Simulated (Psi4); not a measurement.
Property calculation of SiH2Cl

System: SiH2Cl, multiplicity 2.
Method: B3LYP/cc-pCVTZ, UKS (Psi4 1.11).

The geometry comes from this level: GFN2-xTB.

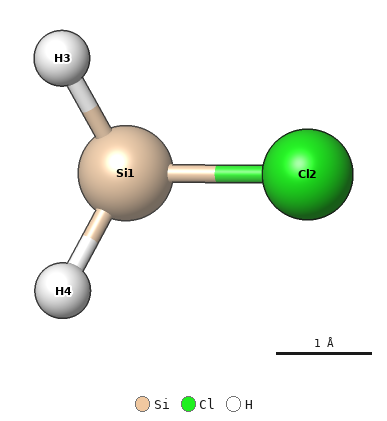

Figure 1. The structure (ball-and-stick view, seen on its broad side; atoms are numbered from 1 in the order of the input). Bond lengths as drawn: Cl–Si 2.02 Å and H–Si 1.45 Å.

### Input (run.py)
```python
import psi4

psi4.set_memory(1600000000)
psi4.set_num_threads(1)
psi4.core.set_output_file('psi4.out', False)

mol = psi4.geometry("""
0 2
Si    -0.283580     0.237700     0.131590
Cl     1.597690    -0.059610     0.811090
H     -1.065000    -0.978280     0.263310
H     -0.249110     0.800200    -1.205980
symmetry c1
""")

psi4.set_options({
    'basis': 'cc-pCVTZ',
    'reference': 'uks',
    'puream': True,
    'scf_type': 'pk',
    'dft_radial_points': 99,
    'dft_spherical_points': 590,
    'maxiter': 150,
})

e_tot, wfn = psi4.energy("B3LYP", return_wfn=True)
psi4.oeprop(wfn, "DIPOLE", "QUADRUPOLE", "MULLIKEN_CHARGES", "LOWDIN_CHARGES", title="B3LYP")
print('E =', round(e_tot, 9))
```

Run on 1 thread of Intel Xeon (Granite Rapids), 16 GiB of memory available, shared host.

Run as:
```bash
python run.py
```

### Output
```
=> Loading Basis Set <=

    Name: CC-PCVTZ
    Role: ORBITAL
    Keyword: BASIS

         ---------------------------------------------------------
                                   SCF
                              UKS Reference
                        1 Threads,   1525 MiB Core
         ---------------------------------------------------------

  ==> Geometry <==

    Molecular point group: c1
    Full point group: C1

    Geometry (in Angstrom), charge = 0, multiplicity = 2:

       Center              X                  Y                   Z               Mass
    ------------   -----------------  -----------------  -----------------  -----------------
         SI          -1.001102643475     0.170180724397    -0.347068250065    27.976926534650
         CL           0.880167356525    -0.127129275603     0.332431749935    34.968852682000
         H           -1.782522643475    -1.045799275603    -0.215348250065     1.007825032230
         H           -0.966632643475     0.732680724397    -1.684638250065     1.007825032230

  Running in c1 symmetry.

  Rotational constants: A =      4.60223  B =      0.24285  C =      0.23483 [cm^-1]
  Rotational constants: A = 137971.49423  B =   7280.47157  C =   7039.97019 [MHz]
  Nuclear repulsion =   78.978688451799243

  Charge       = 0
  Multiplicity = 2
  Electrons    = 33
  Nalpha       = 17
  Nbeta        = 16

  ==> Algorithm <==

  SCF Algorithm Type is PK.
  DIIS enabled.
  MOM disabled.
  Fractional occupation disabled.
  Guess Type is SAD.
  Energy threshold   = 1.00e-06
  Density threshold  = 1.00e-06
  Integral threshold = 1.00e-12

  ==> Primary Basis <==

  Basis Set: CC-PCVTZ
    Blend: CC-PCVTZ
    Number of shells: 50
    Number of basis functions: 146
    Number of Cartesian functions: 168
    Spherical Harmonics?: true
    Max angular momentum: 3

  ==> DFT Potential <==

   => LibXC <=

    Version 7.1.2

   => Composite Functional: B3LYP <=

    B3LYP Hyb-GGA Exchange-Correlation Functional

    Deriv               =              1
    GGA                 =           TRUE
    Meta                =          FALSE

    Exchange Hybrid     =           TRUE
    MP2 Hybrid          =          FALSE

   => Exchange Functionals <=

    0.0800   Slater exchange
    0.7200         Becke 88

   => Exact (HF) Exchange <=

    0.2000               HF

   => Correlation Functionals <=

    0.1900   Vosko, Wilk & Nusair (VWN5_RPA)
    0.8100   Lee, Yang & Parr

   => LibXC Density Thresholds  <==

    XC_HYB_GGA_XC_B3LYP:  1.00E-15

   => Molecular Quadrature <=

    Radial Scheme          =       TREUTLER
    Pruning Scheme         =           NONE
    Nuclear Scheme         =       TREUTLER

    Blocking Scheme        =         OCTREE
    BS radius alpha        =              1
    Pruning alpha          =              1
    Radial Points          =             99
    Spherical Points       =            590
    Total Points           =         221590
    Total Blocks           =           1668
    Max Points             =            256
    Max Functions          =            146
    Weights Tolerance      =       1.00E-15

  ==> Integral Setup <==

  Using in-core PK algorithm.
   Calculation information:
      Number of atoms:                   4
      Number of AO shells:              50
      Number of primitives:            150
      Number of atomic orbitals:       168
      Number of basis functions:       146

      Integral cutoff                 1.00e-12
      Number of threads:                 1

  Performing in-core PK
  Using 115165092 doubles for integral storage.
  We computed 725597 shell quartets total.
  Whereas there are 813450 unique shell quartets.

  ==> DiskJK: Disk-Based J/K Matrices <==

    J tasked:                  Yes
    K tasked:                  Yes
    wK tasked:                  No
    Memory [MiB]:             1029
    Schwarz Cutoff:          1E-12

  Cached 16.7% of DFT collocation blocks in 0.106 [GiB].

  Minimum eigenvalue in the overlap matrix is 2.0165615944E-03.
  Reciprocal condition number of the overlap matrix is 4.1445524905E-04.
    Using symmetric orthogonalization.

  ==> Pre-Iterations <==

  SCF Guess: Superposition of Atomic Densities via on-the-fly atomic UHF (no occupation information).

   -------------------------
    Irrep   Nso     Nmo
   -------------------------
     A        146     146
   -------------------------
    Total     146     146
   -------------------------

  ==> Iterations <==

                        Total Energy        Delta E     RMS |[F,P]|

   @UKS iter SAD:  -750.72761171306934   -7.50728e+02   0.00000e+00
   @UKS iter   1:  -750.91011431041102   -1.82503e-01   3.03442e-03 ADIIS/DIIS
   @UKS iter   2:  -750.93491846438246   -2.48042e-02   2.09448e-03 ADIIS/DIIS
   @UKS iter   3:  -750.96020121321419   -2.52827e-02   2.95462e-04 ADIIS/DIIS
   @UKS iter   4:  -750.96098331546523   -7.82102e-04   4.50760e-05 DIIS
   @UKS iter   5:  -750.96100211787109   -1.88024e-05   2.18997e-05 DIIS
   @UKS iter   6:  -750.96100812387613   -6.00601e-06   7.63908e-06 DIIS
   @UKS iter   7:  -750.96100875257537   -6.28699e-07   1.07197e-06 DIIS
   @UKS iter   8:  -750.96100877544256   -2.28672e-08   3.67268e-07 DIIS
  Energy and wave function converged.

  ==> Post-Iterations <==

   Electrons on quadrature grid:
      Nalpha   =   16.9999999733 ; deviation = -2.673e-08
      Nbeta    =   15.9999999700 ; deviation = -2.999e-08
      Ntotal   =   32.9999999433 ; deviation = -5.672e-08

   @Spin Contamination Metric:   1.854388152E-03
   @S^2 Expected:                7.500000000E-01
   @S^2 Observed:                7.518543882E-01
   @S   Expected:                5.000000000E-01
   @S   Observed:                5.000000000E-01

    Orbital Energies [Eh]
    ---------------------

    Alpha Occupied:

       1A   -101.525145     2A    -66.144161     3A     -9.462450
       4A     -7.220911     5A     -7.217042     6A     -7.215819
       7A     -5.313138     8A     -3.674164     9A     -3.670933
      10A     -3.667940    11A     -0.843233    12A     -0.548088
      13A     -0.406015    14A     -0.400327    15A     -0.361290
      16A     -0.330967    17A     -0.218441

    Alpha Virtual:

      18A     -0.007976    19A      0.032353    20A      0.047007
      21A      0.113667    22A      0.165435    23A      0.169044
      24A      0.183391    25A      0.184954    26A      0.214024
      27A      0.229715    28A      0.269784    29A      0.286320
      30A      0.350104    31A      0.369269    32A      0.382557
      33A      0.400311    34A      0.431031    35A      0.520699
      36A      0.535071    37A      0.551561    38A      0.561712
      39A      0.595191    40A      0.698463    41A      0.776347
      42A      0.832202    43A      0.866670    44A      0.868194
      45A      0.892767    46A      0.893411    47A      0.938305
      48A      0.988505    49A      1.039340    50A      1.126511
      51A      1.184624    52A      1.197321    53A      1.199668
      54A      1.328417    55A      1.328994    56A      1.371035
      57A      1.405781    58A      1.512225    59A      1.655721
      60A      1.763743    61A      1.768779    62A      1.847263
      63A      1.876639    64A      1.916053    65A      2.016044
      66A      2.069953    67A      2.080113    68A      2.081015
      69A      2.105355    70A      2.143356    71A      2.171023
      72A      2.184571    73A      2.199333    74A      2.393300
      75A      2.404796    76A      2.444225    77A      2.662796
      78A      2.717496    79A      3.010596    80A      3.209007
      81A      3.232926    82A      3.260069    83A      3.298129
      84A      3.372319    85A      3.469794    86A      3.528496
      87A      3.529936    88A      3.678821    89A      3.802678
      90A      3.824505    91A      3.927574    92A      3.950710
      93A      4.010230    94A      4.051773    95A      4.514063
      96A      4.577678    97A      5.774319    98A      5.811837
      99A      5.995838   100A      6.319960   101A      6.421069
     102A      9.057233   103A      9.557889   104A      9.559385
     105A      9.627255   106A      9.650779   107A      9.690940
     108A      9.692005   109A      9.925708   110A      9.947355
     111A     11.826109   112A     11.843577   113A     12.178122
     114A     17.179291   115A     22.055486   116A     22.057261
     117A     22.059407   118A     22.063924   119A     22.063993
     120A     22.067434   121A     22.076061   122A     26.926377
     123A     26.937989   124A     27.034435   125A     27.196689
     126A     27.227883   127A     35.691724   128A     35.692028
     129A     35.693542   130A     35.693564   131A     35.694773
     132A     35.695975   133A     35.703255   134A     38.832139
     135A     39.117076   136A     39.147982   137A     45.052147
     138A     45.053161   139A     45.097184   140A     45.105173
     141A     45.134547   142A     53.308046   143A     53.326908
     144A     53.695437   145A     55.518367   146A    101.047233

    Beta Occupied:

       1A   -101.524320     2A    -66.140584     3A     -9.461687
       4A     -7.220004     5A     -7.215349     6A     -7.214968
       7A     -5.308988     8A     -3.668683     9A     -3.665481
      10A     -3.663438    11A     -0.838815    12A     -0.530516
      13A     -0.399614    14A     -0.394239    15A     -0.349723
      16A     -0.327757

    Beta Virtual:

      17A     -0.105834    18A      0.002285    19A      0.041147
      20A      0.064486    21A      0.124304    22A      0.171410
      23A      0.182720    24A      0.190599    25A      0.193218
      26A      0.226236    27A      0.255436    28A      0.277550
      29A      0.297662    30A      0.357199    31A      0.375414
      32A      0.385037    33A      0.410017    34A      0.443935
      35A      0.526821    36A      0.537600    37A      0.561923
      38A      0.575067    39A      0.602262    40A      0.712859
      41A      0.783060    42A      0.840852    43A      0.872991
      44A      0.883863    45A      0.912528    46A      0.917512
      47A      0.952776    48A      1.001233    49A      1.051162
      50A      1.159624    51A      1.196208    52A      1.215887
      53A      1.220182    54A      1.345216    55A      1.348113
      56A      1.384101    57A      1.413045    58A      1.517058
      59A      1.681190    60A      1.766931    61A      1.773108
      62A      1.851183    63A      1.877682    64A      1.920536
      65A      2.028142    66A      2.074590    67A      2.083334
      68A      2.086791    69A      2.111073    70A      2.148441
      71A      2.176069    72A      2.189683    73A      2.200666
      74A      2.395636    75A      2.408037    76A      2.453432
      77A      2.670172    78A      2.724670    79A      3.013603
      80A      3.213911    81A      3.236350    82A      3.267338
      83A      3.303957    84A      3.379541    85A      3.476231
      86A      3.534217    87A      3.538423    88A      3.683353
      89A      3.809037    90A      3.830813    91A      3.935571
      92A      3.959132    93A      4.016857    94A      4.057327
      95A      4.520621    96A      4.583566    97A      5.779672
      98A      5.816496    99A      6.004171   100A      6.323856
     101A      6.426348   102A      9.070142   103A      9.559019
     104A      9.560596   105A      9.629828   106A      9.651184
     107A      9.692888   108A      9.700461   109A      9.929264
     110A      9.950936   111A     11.829139   112A     11.844248
     113A     12.179479   114A     17.180925   115A     22.058218
     116A     22.059970   117A     22.062053   118A     22.065846
     119A     22.065956   120A     22.068353   121A     22.077355
     122A     26.933364   123A     26.943620   124A     27.043487
     125A     27.200197   126A     27.232353   127A     35.692162
     128A     35.692427   129A     35.693996   130A     35.694007
     131A     35.695219   132A     35.696175   133A     35.703568
     134A     38.841478   135A     39.119529   136A     39.150440
     137A     45.053579   138A     45.054706   139A     45.098990
     140A     45.105736   141A     45.135630   142A     53.309903
     143A     53.327346   144A     53.696198   145A     55.523782
     146A    101.048240

    Final Occupation by Irrep:
              A
    DOCC [    16 ]
    SOCC [     1 ]
    NA   [    17 ]
    NB   [    16 ]

  @UKS Final Energy:  -750.96100877544256

   => Energetics <=

    Nuclear Repulsion Energy =             78.9786884517992434
    One-Electron Energy =               -1195.1030291460701847
    Two-Electron Energy =                 405.4080169920400181
    DFT Exchange-Correlation Energy =     -40.2446850732114783
    Empirical Dispersion Energy =           0.0000000000000000
    VV10 Nonlocal Energy =                  0.0000000000000000
    Total Energy =                       -750.9610087754424512

  UHF NO Occupations:
  HONO-2 :   15  A 1.9999076
  HONO-1 :   16  A 1.9993165
  HONO-0 :   17  A 1.0000000
  LUNO+0 :   18  A 0.0006835
  LUNO+1 :   19  A 0.0000924
  LUNO+2 :   20  A 0.0000877
  LUNO+3 :   21  A 0.0000463

Computation Completed

Properties will be evaluated at   0.000000,   0.000000,   0.000000 [a0]

Properties computed using the SCF density matrix

 Multipole Moments:

 ------------------------------------------------------------------------------------
     Multipole            Electronic (a.u.)      Nuclear  (a.u.)        Total (a.u.)
 ------------------------------------------------------------------------------------

 L = 1.  Multiply by 2.5417464519 to convert [e a0] to [Debye]
 Dipole X            :          3.0625507           -3.4048088           -0.3422581
 Dipole Y            :          0.1830063           -0.1734506            0.0095557
 Dipole Z            :          1.9166422           -2.0930649           -0.1764227
 Magnitude           :                                                    0.3851712

 ------------------------------------------------------------------------------------

	total time  =         20 seconds =       0.33 minutes

Properties will be evaluated at   0.000000,   0.000000,   0.000000 [a0]

Properties computed using the B3LYP density matrix

 Multipole Moments:

 ------------------------------------------------------------------------------------
     Multipole            Electronic (a.u.)      Nuclear  (a.u.)        Total (a.u.)
 ------------------------------------------------------------------------------------

 L = 1.  Multiply by 2.5417464519 to convert [e a0] to [Debye]
 Dipole X            :          3.0625507           -3.4048088           -0.3422581
 Dipole Y            :          0.1830063           -0.1734506            0.0095557
 Dipole Z            :          1.9166422           -2.0930649           -0.1764227
 Magnitude           :                                                    0.3851712

 L = 2.  Multiply by 1.3450342976 to convert [e a0^2] to [Debye ang]
 Quadrupole XX       :       -131.4172697          111.8188406          -19.5984291
 Quadrupole XY       :         11.2381328          -11.1825934            0.0555393
 Quadrupole XZ       :        -41.9433981           42.3197159            0.3763178
 Quadrupole YY       :        -28.5639955            8.2517644          -20.3122311
 Quadrupole YZ       :          8.9722056           -9.1220788           -0.1498732
 Quadrupole ZZ       :        -43.1695159           23.0314214          -20.1380945
 Traceless XX        :        -63.7003427           64.1181651            0.4178224
 Traceless YY        :         39.1529315          -39.4489111           -0.2959795
 Traceless ZZ        :         24.5474112          -24.6692541           -0.1218429

 ------------------------------------------------------------------------------------
  Mulliken Charges: (a.u.)
   Center  Symbol    Alpha    Beta     Spin     Total
       1    SI     7.33118  6.47040  0.86079  0.19842
       2    CL     8.62492  8.55342  0.07151 -0.17834
       3     H     0.52197  0.48805  0.03392 -0.01003
       4     H     0.52192  0.48813  0.03379 -0.01005

   Total alpha = 17.00000, Total beta = 16.00000, Total charge = -0.00000

  Lowdin Charges: (a.u.)
   Center  Symbol    Alpha    Beta     Spin     Total
       1    SI     7.38755  6.55904  0.82852  0.05341
       2    CL     8.44401  8.34969  0.09432  0.20630
       3     H     0.58424  0.54562  0.03862 -0.12986
       4     H     0.58419  0.54565  0.03854 -0.12985

  Total alpha = 17.00000, Total beta = 16.00000, Total charge = -0.00000
```

### Standard output
```
E = -750.961008775
```

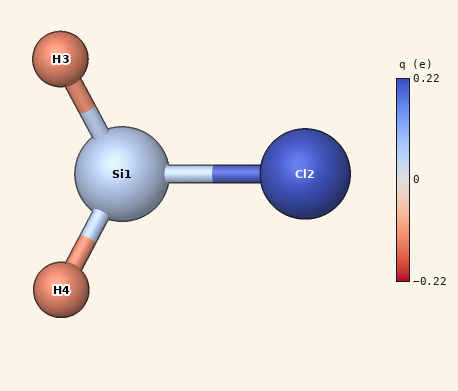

Figure 2. Löwdin charges, as the colour of each atom (ball-and-stick view, seen at a tilt; atoms are numbered from 1 in the order of the input). By element: Si +0.05, Cl +0.21 and H −0.13 e.

### Key numbers

| quantity | value |
| --- | --- |
| outcome | converged |
| total energy | −750.961009 hartree |
| basis functions | 146 |
| ⟨S²⟩ | 0.752 |
| dipole moment | 0.98 D |
| wall time | 21 s |
| peak memory | 1.4 GiB |
